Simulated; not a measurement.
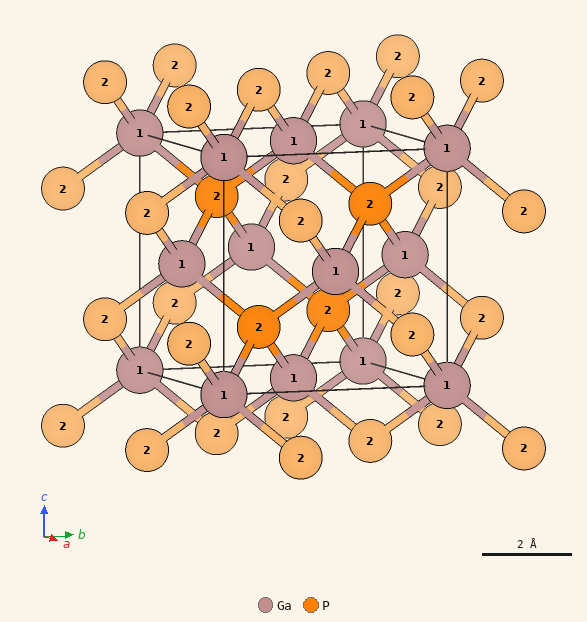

Fig. 1: The input geometry (ball-and-stick view of the cell 4 times as large as that of the calculation, set on its symmetry axes, seen slightly off an axis; neighbours outside the cell are drawn fainter; atoms are numbered from 1 in the order of the input).

# Geometry relaxation, with input and output: GaP

GaP (2 atoms in the cell), computed with DFT, r2SCAN, PAW with the program's default frozen-core files, scalar-relativistic, no spin polarisation.

The structure was built on a prototype by a generator; it need not be a known phase. It belongs to a series of runs on one base structure; here: bulk cell relaxed. Figures and captions count atoms from 1; the log counts them from 0 in places.

Input file:
```yaml
crystal:
  lattice:
    - [0.0, 2.7103316823, 2.7103316823]
    - [2.7103316823, 0.0, 2.7103316823]
    - [2.7103316823, 2.7103316823, 0.0]
  atoms:
    - { symbol: Ga, position: [0.0, 0.0, 0.0] }
    - { symbol: P, position: [0.25, 0.25, 0.25] }
kpoints:
  mp_grid: { grid: [11, 11, 11] }
scf:
  occupations: { method: fermi_dirac, width: 0.02 }
hamiltonian:
  xc: r2scan
  pseudopotentials: { kind: paw }
output:
  forces: true
  stress: true
relax:
  f_tol: 0.005
  max_steps: 40
  cell: {}
```

Machine: 2 threads of Intel Xeon (Granite Rapids), 64 GiB of memory available, shared host.

Launch command:
```bash
dft run input.yaml --threads 2 --pin off --max-ram 4096MiB --backend cpu --events-out ev --progress --plain --runs-dir out
```

Log:
```
Engine: dft, x86_64-unknown-linux-gnu
Pseudopotentials: kind: paw
Pseudopotential: Ga, paw, valence charge 13, recommended cutoff 500 eV (meta_gga), Ga.paw
Pseudopotential: P, paw, valence charge 5, recommended cutoff 500 eV (meta_gga), P.paw
Functional definition: r2SCAN
  parameter k0 = 0.174
  parameter k1 = 0.065
  parameter a1 = 4.9479
  exchange = r2scan_x(k0 = k0, k1 = k1, a1 = a1)
  correlation = r2scan_c
Crystal: 2 atoms, lattice volume = 39.820 Å³
Basis set: ecut = 500 eV, 965 PW (Γ), exchange–correlation on 120×120×120 points (64 copies of the dense FFT grid, shifted against one another)
Bands: 13, of which v1, the nominal top of the filled ones, is band 9 counted from 1 (8 counted from 0)
Symmetry: 24 space group operations
Space group: F-43m (ITA 216), of the structure as read, at distance tolerance 3.4e-5 Å
k-points: 56 of 1331 (time reversal used)
Non-local potential: Ga, projectors of the file, l = 0: 2, l = 1: 2, l = 2: 3, l = 3: 1
Non-local potential: P, projectors of the file, l = 0: 2, l = 1: 2, l = 2: 2
PAW form: soft (Blöchl's): semilocal exchange-correlation on the pseudo side does not see the compensation charge
PAW frozen core: Ga, regenerated for the run's functional (the file was generated under x = pbe(κ = 0.804, μ = 0.2195149727645171), c = pbe(β = 0.06672455060314922))
PAW frozen core: P, regenerated for the run's functional (the file was generated under x = pbe(κ = 0.804, μ = 0.2195149727645171), c = pbe(β = 0.06672455060314922))
PAW one-centre angular grid: Ga, 590 points (default); XC on 160 Gauss nodes
PAW one-centre angular grid: P, 302 points (default); XC on 160 Gauss nodes
Initial density: superposition of atomic densities (neutral atoms: chi_scale 0, normalization atom), corrected by the library's trained network
Initial wavefunctions: pseudopotential atomic-orbital guess
Functional: x = r2scan, c = r2scan; τ floored in thin density (d = 2e-4 eV/Å³)
SCF iter   1: F=—  HF=-4550.471543 eV  |F-HF|=—  |Δ(HF+E_count)|=         —  Δρ=8.75e-3  dr2=1.85e-2  dr2_τ=7.85e-3  ethr=1.77e-3  ⟨swp⟩=6.3  Hψ=4987  notcnv=0
preconditioner: auto → none  [insulator: Δε(μ)=1.765 eV  Ē_g=16.475 eV  σ=0.020 eV  W_gap=1.00  n_scr=14 (ndim 8)  ℏωp=25.0 eV  f_vac=0.012  D(μ)=0.00/eV (n_scr^D=0)  ε∞_Penn≈3.3]
SCF iter   2: F=—  HF=-4550.482790 eV  |F-HF|=—  |Δ(HF+E_count)|=   1.12e-2  Δρ=2.37e-3  dr2=3.12e-3  dr2_τ=9.99e-5  ethr=1.03e-4  ⟨swp⟩=3.0  Hψ=2097  notcnv=0
SCF iter   3: F=—  HF=-4550.481202 eV  |F-HF|=—  |Δ(HF+E_count)|=   1.59e-3  Δρ=1.70e-3  dr2=4.96e-4  dr2_τ=7.40e-6  ethr=1.74e-5  ⟨swp⟩=2.1  Hψ=1462  notcnv=0
SCF iter   4: F=—  HF=-4550.481433 eV  |F-HF|=—  |Δ(HF+E_count)|=   2.32e-4  Δρ=2.58e-4  dr2=4.54e-5  dr2_τ=5.50e-7  ethr=2.75e-6  ⟨swp⟩=2.8  Hψ=1302  notcnv=0
SCF iter   5: F=—  HF=-4550.481420 eV  |F-HF|=—  |Δ(HF+E_count)|=   1.30e-5  Δρ=9.08e-5  dr2=2.98e-6  dr2_τ=3.28e-8  ethr=2.52e-7  ⟨swp⟩=2.0  Hψ=902  notcnv=0
SCF iter   6: F=-4550.481419 eV  HF=-4550.481420 eV  |F-HF|=7.45e-8  |Δ(HF+E_count)|=   7.18e-7  Δρ=9.92e-6  dr2=3.86e-8  dr2_τ=3.61e-9  ethr=5.56e-10  ⟨swp⟩=4.0  Hψ=3355  notcnv=0
SCF 1 converged in 6 iterations: F = -4550.481419 eV  dr2 = 3.86e-8
  greatest PAW one-centre occupation: 0.993 electrons in one spin orbital (limit 2), on the Ga atom at site 0 (counted from 0), in its partial waves of l = 2
relax step   1: F+E_penalty+E_count = -4550.48141947 eV  Δ(F+E_penalty+E_count) = +0.000e0 eV  max|allowed force component| = 2.220e-16 eV/Å  Δτ_max = 0.0000 Å  P = +1.545 GPa  Ω = 39.820 Å³  (6 SCF iters, dr2 threshold 1.00e-7 eV, accepted)
Crystal: 2 atoms, lattice volume = 40.311 Å³
Initial density: handed on by an earlier stage of this run
Initial wavefunctions: those handed on with the density
iter 1 solved again at ethr=9.16e-7 eV; its pass at ethr=3.10e-3 eV (dr2=1.65e-4 eV) is discarded
SCF iter   1: F=—  HF=-4550.483085 eV  |F-HF|=—  |Δ(HF+E_count)|=         —  Δρ=5.80e-4  dr2=1.61e-4  dr2_τ=2.57e-4  ethr=9.16e-7  ⟨swp⟩=2.1  Hψ=5017  notcnv=0
automatic band count: iteration 1 solves 12 bands in place of 13: the levels show a gap, and the empty bands left out lie too high to hold charge; the band table lists the bands solved (type scf.n_extra_bands for more)
preconditioner: auto → none  [insulator: Δε(μ)=1.854 eV  Ē_g=15.496 eV  σ=0.020 eV  W_gap=1.00  n_scr=14 (ndim 8)  ℏωp=24.8 eV  f_vac=0.009  D(μ)=0.00/eV (n_scr^D=0)  ε∞_Penn≈3.6]
SCF iter   2: F=—  HF=-4550.484271 eV  |F-HF|=—  |Δ(HF+E_count)|=   1.19e-3  Δρ=3.32e-4  dr2=6.27e-5  dr2_τ=6.51e-7  ethr=8.93e-7  ⟨swp⟩=3.0  Hψ=1350  notcnv=0
SCF iter   3: F=—  HF=-4550.484274 eV  |F-HF|=—  |Δ(HF+E_count)|=   3.02e-6  Δρ=1.82e-4  dr2=2.27e-5  dr2_τ=5.54e-7  ethr=3.48e-7  ⟨swp⟩=3.0  Hψ=1238  notcnv=0
SCF iter   4: F=—  HF=-4550.484266 eV  |F-HF|=—  |Δ(HF+E_count)|=   7.98e-6  Δρ=5.98e-5  dr2=1.60e-6  dr2_τ=1.72e-8  ethr=1.26e-7  ⟨swp⟩=2.4  Hψ=1115  notcnv=0
SCF iter   5: F=-4550.484266 eV  HF=-4550.484266 eV  |F-HF|=1.85e-7  |Δ(HF+E_count)|=   3.31e-7  Δρ=1.69e-5  dr2=1.58e-7  dr2_τ=2.20e-9  ethr=1.11e-9  ⟨swp⟩=4.0  Hψ=3007  notcnv=0
SCF 2 converged in 5 iterations: F = -4550.484266 eV  dr2 = 1.58e-7
relax step   2: F+E_penalty+E_count = -4550.48426597 eV  Δ(F+E_penalty+E_count) = -2.847e-3 eV  max|allowed force component| = 1.619e-17 eV/Å  Δτ_max = 0.0000 Å  P = +0.415 GPa  Ω = 40.311 Å³  energy of the carried Pulay correction = -1.371e-4 eV  (5 SCF iters, dr2 threshold 2.00e-7 eV, accepted)
Crystal: 2 atoms, lattice volume = 40.494 Å³
iter 1 solved again at ethr=1.21e-7 eV; its pass at ethr=3.10e-3 eV (dr2=2.18e-5 eV) is discarded
SCF iter   1: F=—  HF=-4550.484298 eV  |F-HF|=—  |Δ(HF+E_count)|=         —  Δρ=2.11e-4  dr2=2.16e-5  dr2_τ=3.45e-5  ethr=1.21e-7  ⟨swp⟩=3.0  Hψ=4909  notcnv=0
automatic band count: iteration 1 solves 12 bands in place of 13: the levels show a gap, and the empty bands left out lie too high to hold charge; the band table lists the bands solved (type scf.n_extra_bands for more)
preconditioner: auto → none  [insulator: Δε(μ)=1.862 eV  Ē_g=15.478 eV  σ=0.020 eV  W_gap=1.00  n_scr=14 (ndim 8)  ℏωp=24.8 eV  f_vac=0.009  D(μ)=0.00/eV (n_scr^D=0)  ε∞_Penn≈3.6]
SCF iter   2: F=—  HF=-4550.484459 eV  |F-HF|=—  |Δ(HF+E_count)|=   1.62e-4  Δρ=1.24e-4  dr2=8.74e-6  dr2_τ=9.94e-8  ethr=1.20e-7  ⟨swp⟩=3.0  Hψ=1200  notcnv=0
SCF iter   3: F=—  HF=-4550.484459 eV  |F-HF|=—  |Δ(HF+E_count)|=   6.28e-9  Δρ=5.74e-5  dr2=1.92e-6  dr2_τ=5.28e-8  ethr=4.85e-8  ⟨swp⟩=3.0  Hψ=1215  notcnv=0
SCF iter   4: F=-4550.484459 eV  HF=-4550.484459 eV  |F-HF|=9.70e-8  |Δ(HF+E_count)|=   5.75e-7  Δρ=2.04e-5  dr2=1.88e-7  dr2_τ=2.15e-9  ethr=1.11e-9  ⟨swp⟩=3.9  Hψ=3110  notcnv=0
SCF 3 converged in 4 iterations: F = -4550.484459 eV  dr2 = 1.88e-7
relax step   3: F+E_penalty+E_count = -4550.48445879 eV  Δ(F+E_penalty+E_count) = -1.928e-4 eV  max|allowed force component| = 5.609e-17 eV/Å  Δτ_max = 0.0000 Å  P = +0.012 GPa  Ω = 40.494 Å³  energy of the carried Pulay correction = -1.879e-4 eV  (4 SCF iters, dr2 threshold 2.00e-7 eV, accepted)
Initial wavefunctions: pseudopotential atomic-orbital guess (no wavefunctions were taken with the density)
iter 1 solved again at ethr=1.15e-6 eV; its pass at ethr=3.10e-3 eV (dr2=2.07e-4 eV) is discarded
SCF iter   1: F=—  HF=-4550.484592 eV  |F-HF|=—  |Δ(HF+E_count)|=         —  Δρ=1.36e-4  dr2=3.99e-7  dr2_τ=4.03e-8  ethr=1.15e-6  ⟨swp⟩=2.9  Hψ=6746  notcnv=0
eigensolver tolerance schedule: the retry pair's looser diagonalisation over-reported the residual by 517.08 of it (diagonalisation noise at 0.24 of the residual, at the tolerance the schedule requests for it); recorded, not acted on — ethr = c·dr2/N_el stays at c = 1.0e-1
preconditioner: auto → none  [insulator: Δε(μ)=1.861 eV  Ē_g=16.249 eV  σ=0.020 eV  W_gap=1.00  n_scr=14 (ndim 8)  ℏωp=24.8 eV  f_vac=0.007  D(μ)=0.00/eV (n_scr^D=0)  ε∞_Penn≈3.3]
SCF iter   2: F=—  HF=-4550.484642 eV  |F-HF|=—  |Δ(HF+E_count)|=   5.02e-5  Δρ=6.86e-5  dr2=9.10e-8  dr2_τ=5.37e-7  ethr=2.22e-9  ⟨swp⟩=2.2  Hψ=1261  notcnv=0
SCF iter   3: F=—  HF=-4550.484658 eV  |F-HF|=—  |Δ(HF+E_count)|=   1.59e-5  Δρ=1.47e-5  dr2=1.64e-8  dr2_τ=2.40e-8  ethr=5.06e-10  ⟨swp⟩=2.3  Hψ=1285  notcnv=0
SCF iter   4: F=—  HF=-4550.484659 eV  |F-HF|=—  |Δ(HF+E_count)|=   8.27e-7  Δρ=2.96e-6  dr2=6.43e-10  dr2_τ=7.74e-10  ethr=9.10e-11  ⟨swp⟩=2.3  Hψ=1255  notcnv=0
SCF iter   5: F=—  HF=-4550.484659 eV  |F-HF|=—  |Δ(HF+E_count)|=   3.12e-8  Δρ=4.55e-7  dr2=3.61e-11  dr2_τ=9.29e-12  ethr=3.57e-12  ⟨swp⟩=2.3  Hψ=976  notcnv=0
SCF iter   6: F=-4550.484659 eV  HF=-4550.484659 eV  |F-HF|=1.07e-10  |Δ(HF+E_count)|=  4.78e-10  Δρ=1.75e-7  dr2=1.49e-12  dr2_τ=3.24e-12  ethr=1.00e-12  ⟨swp⟩=6.0  Hψ=3154  notcnv=0
SCF 4 converged in 6 iterations: F = -4550.484659 eV  dr2 = 1.49e-12
relax step   4: F+E_penalty+E_count = -4550.48465855 eV  Δ(F+E_penalty+E_count) = -1.998e-4 eV  max|allowed force component| = 5.435e-17 eV/Å  Δτ_max = 0.0000 Å  P = +0.015 GPa  Ω = 40.494 Å³  stress off target by 1.50e-2 GPa  SCF on the basis re-selected at this cell (its energy is not comparable with the rows above)  (6 SCF iters)
```

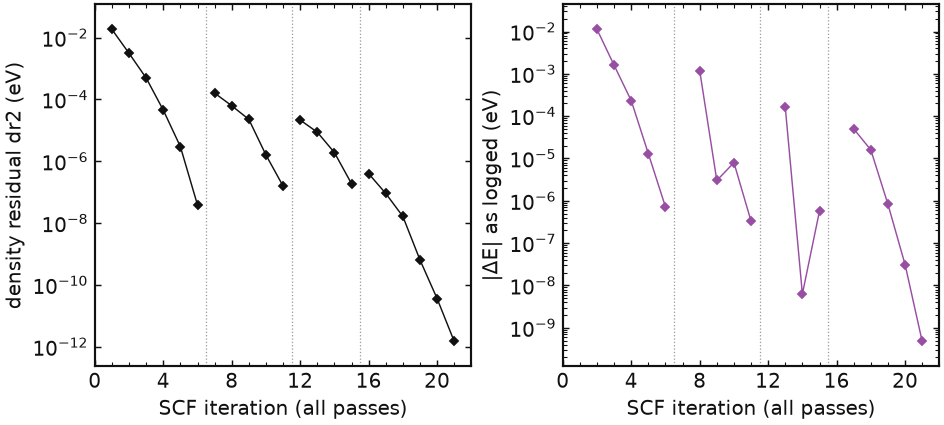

Fig. 2: Convergence of the self-consistent field: density residual dr2 and size of the energy change against the SCF iteration. The dotted lines part the SCF passes of the relaxation: geometry steps, rejected trials and re-solves on a re-selected basis. The passes take 6, 5, 4 and 6 iterations.

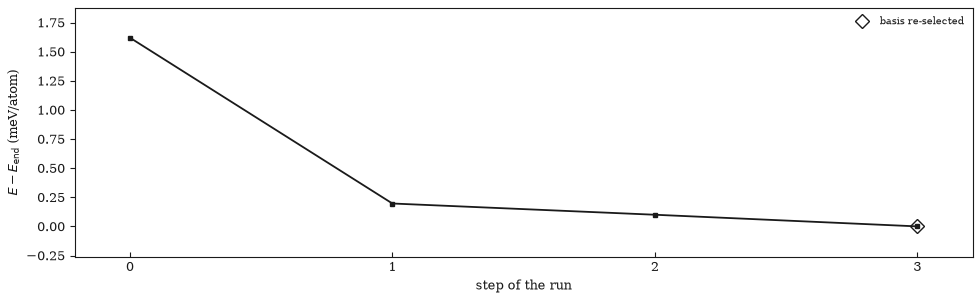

Fig. 3: Progress of the relaxation, step by step (the first geometry is step 0 here and step 1 in the log).

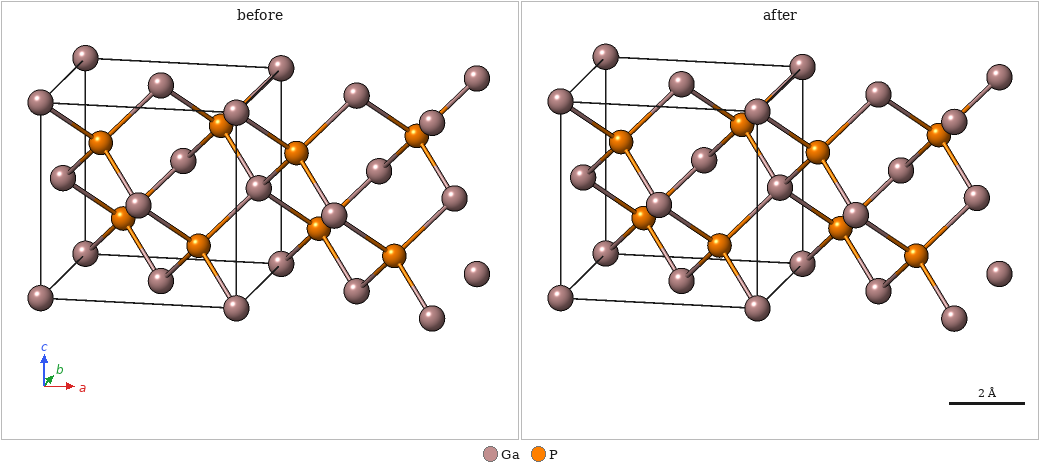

Fig. 4: Before (left) and after (right) the relaxation, at one scale (ball-and-stick view of the cell 4 times as large as that of the calculation, set on its symmetry axes, repeated 2 × 1 × 1, seen slightly off an axis). After 2 geometry steps the energy has fallen by 1.5 meV per atom. All forces vanish by symmetry, so only the cell relaxes. The pressure goes from 1.54 to 0.01 GPa. The atoms keep their places relative to the cell (all moves are under 0.005 Å). The volume changes by +1.7 %, with a = b = c 5.421 → 5.451 Å (+0.6 %). Among the contacts that change: Ga1–P2 2.347 → 2.360 Å. The space group stays F-43m (No. 216). A last SCF at the same geometry on a re-selected plane-wave basis shifts the energy by −0.1 meV per atom. (Atoms are counted from 1 in the order of the input.)

```
basis re-selected at this cell: Δ(F+E_penalty+E_count) = -1.998e-4 eV, ΔP = +0.003 GPa vs the last step (what re-selecting the basis moved, of the pressure what is left beyond the Pulay correction that the steps carried, after the strain that the cell walked since its last selection, with what the two solves' SCF thresholds leave and, on support functions, any second-order correction that the steps lacked; it is no measure of the basis error at this ecutwfc). This SCF's stress stands 1.50e-2 GPa from its target on what of the cell is left free (relax.cell.stress_tol is 5.00e-2 GPa) and its largest allowed force component is 5.44e-17 eV/Å (relax.f_tol is 5.00e-3 eV/Å): within both
SCF converged after 6 iterations
Free energy (F): -4550.484659 eV
Harris-Foulkes:  -4550.484659 eV  (|F-HF|=1.07e-10)
Internal energy: -4550.484659 eV  (E = F + TS)
E sigma→0 (E₀):  -4550.484659 eV
Fermi energy:    7.817801 eV
--- Per-component energies (eV) ---
  E_band       = -67.692407
  E_kinetic    = 185.461965
  E_local      = -2202.897969  (includes V_loc(G=0)·N_el)
  E_nonlocal   = 460.443004
  E_hartree    = 1020.555411
  E_xc         = -120.984565
  E_vxc        = -124.827784  (∫ρ·V_xc dr)
  E_paw        = -2579.814717  (= ΣΔE_a)
  E_vpaw       = -432.998572  (= ΣTr[D̂ρ^β])
  E_aug_tail   = -0.000042  (compensation charges beyond the density's cutoff)
  E_vtau       = 6.016205  (kinetic-family band-sum trace: ∫τ·v_τ [+ j·A + Jᵃ·Aᵃ] dr)
  E_ewald      = -1312.503833
  E_core_change = -0.743912  (= ΣΔE_core)
  E_smearing   = -0.000000  (= −TS)
  E_closure    = 0.000000  (closes the sum)
  Σ components = -4550.484659   (vs F -4550.484659, Δ=0.00e0)
--- Forces (eV/Å), atoms counted from 1 ---
  atom   1  Ga     0.00000000     0.00000000    -0.00000000
  atom   2  P      0.00000000    -0.00000000     0.00000000
  max |Σ_I F_I| component: 6.48e-17 eV/Å
--- Stress (GPa, compression-positive) ---
        0.014957      -0.000000      -0.000000
       -0.000000       0.014957       0.000000
       -0.000000       0.000000       0.014957
  P = ⅓ Tr σ = 0.0150 GPa (0.150 kbar)
--- Relaxed structure (3 steps of the walk, 3 accepted, 1 SCFs on fresh bases) ---
  F+E_penalty+E_count = -4550.48465855 eV   max|allowed force component| = 5.435e-17 eV/Å   (the final SCF, on the basis selected at the relaxed cell)
  cell:  # Å, volume = 40.4939 Å³
    - [-6.751367943586658e-34, 2.7255429995408273, 2.7255429995408273]
    - [2.7255429995408273, 2.7387624676813797e-33, 2.7255429995408273]
    - [2.7255429995408273, 2.7255429995408273, 2.3948248554609272e-33]
  atoms:
    - { symbol: Ga, position: [-6.062206314214108e-34, 6.891225981115183e-34, 6.6099514512737475e-34] }
    - { symbol: P, position: [0.25000000000000006, 0.25000000000000006, 0.25000000000000006] }
```

Trajectory as extended XYZ (Å, eV, eV/Å), 4 frames, from step=1 to step=4:
```
2
Lattice="0.0000 2.7103 2.7103 2.7103 0.0000 2.7103 2.7103 2.7103 0.0000" Properties=species:S:1:pos:R:3:forces:R:3 step=1 energy=-4550.48142 pressure_GPa=1.54
Ga    0.0000    0.0000    0.0000    0.0000   0.0000   0.0000
P     1.3552    1.3552    1.3552    0.0000   0.0000   0.0000
2
Lattice="0.0000 2.7214 2.7214 2.7214 0.0000 2.7214 2.7214 2.7214 0.0000" Properties=species:S:1:pos:R:3:forces:R:3 step=2 energy=-4550.48427 pressure_GPa=0.41
Ga    0.0000    0.0000    0.0000    0.0000   0.0000   0.0000
P     1.3607    1.3607    1.3607    0.0000   0.0000   0.0000
2
Lattice="0.0000 2.7255 2.7255 2.7255 0.0000 2.7255 2.7255 2.7255 0.0000" Properties=species:S:1:pos:R:3:forces:R:3 step=3 energy=-4550.48446 pressure_GPa=0.01
Ga    0.0000    0.0000    0.0000    0.0000   0.0000   0.0000
P     1.3628    1.3628    1.3628    0.0000   0.0000   0.0000
2
Lattice="0.0000 2.7255 2.7255 2.7255 0.0000 2.7255 2.7255 2.7255 0.0000" Properties=species:S:1:pos:R:3:forces:R:3 step=4 energy=-4550.48466 pressure_GPa=0.01
Ga    0.0000    0.0000    0.0000    0.0000   0.0000   0.0000
P     1.3628    1.3628    1.3628    0.0000   0.0000   0.0000
```

Summary:

| quantity | value |
| --- | --- |
| outcome | converged |
| space group (tolerance 0.01 Å) | F-43m (216) |
| electrons treated | 18 |
| free energy | −4550.4847 eV |
| Fermi energy | 7.818 eV |
| pressure | 0.01 GPa |
| final volume | 40.49 Å³ |
| largest force (length of the vector) at the end | under 0.001 eV/Å |
| final cell | a = 3.854 Å, b = 3.854 Å, c = 3.854 Å, α = 60.00°, β = 60.00°, γ = 60.00° |
| wall time | 7.9 s (CPU time 15 s) |
| peak memory | 0.54 GiB |
